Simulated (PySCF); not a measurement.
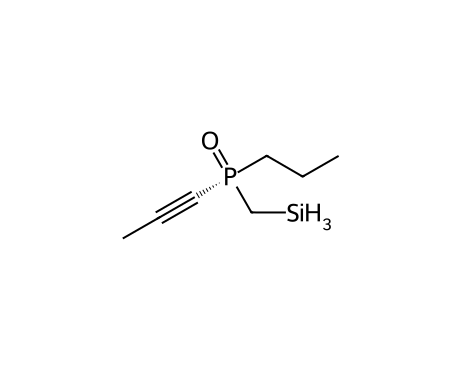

The computed structure is the end point of a PBE0-D3(BJ)/def2-SVP optimisation. No frequency run is at hand to confirm it as a minimum. Program: PySCF 2.14.0.

Tabulate HOMO energy (eV), HOMO–LUMO gap (eV) at these levels: PBE0/pcSseg-1; PBE0/pcSseg-1 in dichloromethane (IEF-PCM); PBE0/pcSseg-1 in water (IEF-PCM); ωB97X-D/pcSseg-1.

| level | HOMO energy (eV) | HOMO–LUMO gap (eV) |
| --- | --- | --- |
| PBE0/pcSseg-1 | −7.44 | 7.35 |
| PBE0/pcSseg-1 in dichloromethane (IEF-PCM) | −7.72 | 7.62 |
| PBE0/pcSseg-1 in water (IEF-PCM) | −7.77 | 7.65 |
| ωB97X-D/pcSseg-1 | −9.33 | 11.00 |

Time and hardware: 4 timed runs behind this (inputs of 25 atoms) took 2.1 to 2.5 min of wall time each, on one thread of Intel Xeon Platinum 8259CL. The hosts were shared, so the times are rough.
